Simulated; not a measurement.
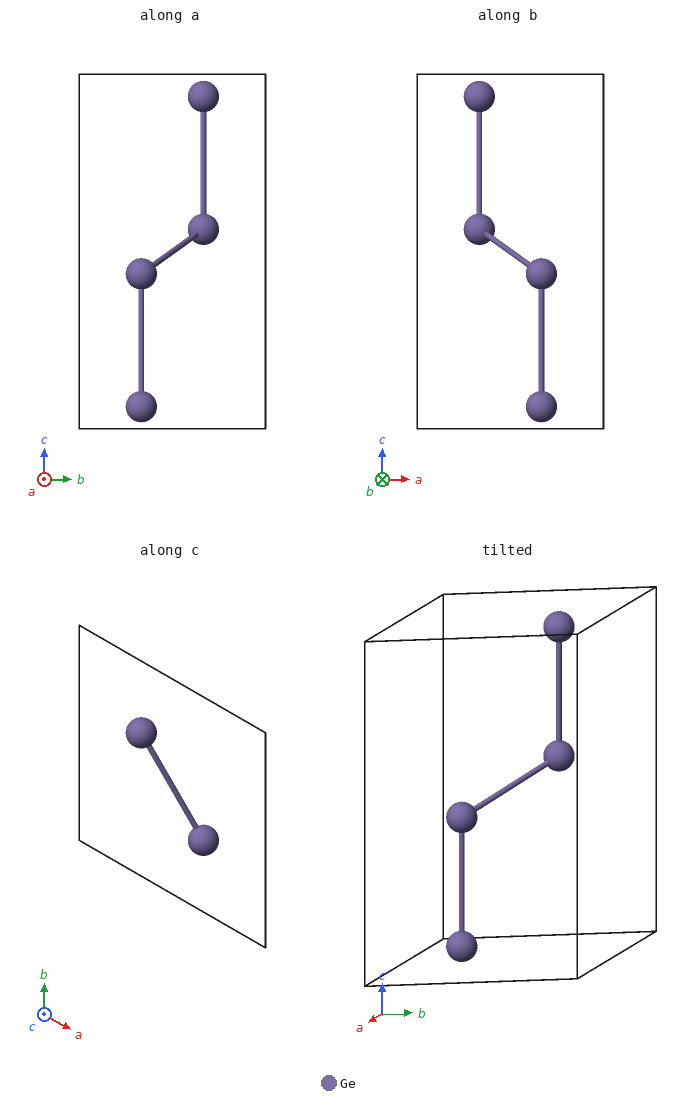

This ball-and-stick model is shown along the a axis, along the b axis, along the c axis and slightly off an axis. Lines trace the edges of the conventional unit cell.

Lattice parameters: a = 4.1175 Å, b = 4.1175 Å, c = 6.7906 Å, α = 90.000°, β = 90.000°, γ = 120.000°.

From the views, write a CIF with its space group and independent sites, with free fractional coordinates to two decimals.

```cif
data_structure
_symmetry_space_group_name_H-M 'P 63/m m c'
_symmetry_Int_Tables_number 194
_cell_length_a 4.1175
_cell_length_b 4.1175
_cell_length_c 6.7906
_cell_angle_alpha 90.000
_cell_angle_beta 90.000
_cell_angle_gamma 120.000
_cell_volume 99.70
loop_
_atom_site_label
_atom_site_type_symbol
_atom_site_symmetry_multiplicity
_atom_site_Wyckoff_symbol
_atom_site_fract_x
_atom_site_fract_y
_atom_site_fract_z
_atom_site_occupancy
Ge1 Ge 4 f 0.3333 0.6667 0.56 1
```

Its origin is a structure type filled with this element by a generator (whether the element takes this form wasn't checked). The cell was then strained or its atoms displaced on purpose. It went into a calculation with the program.

Run time: the PBE single point behind this (4 atoms in its input) took 4.4 s of wall time on 2 threads of AMD EPYC 7R13 (Zen 3), with a peak memory of 0.58 GiB. Launch command: `dft run input.yaml --threads 2 --pin off --max-ram 29491MiB --backend cpu --events-out ev --progress --plain --runs-dir out`. The host was shared with other jobs. The program was a development build.
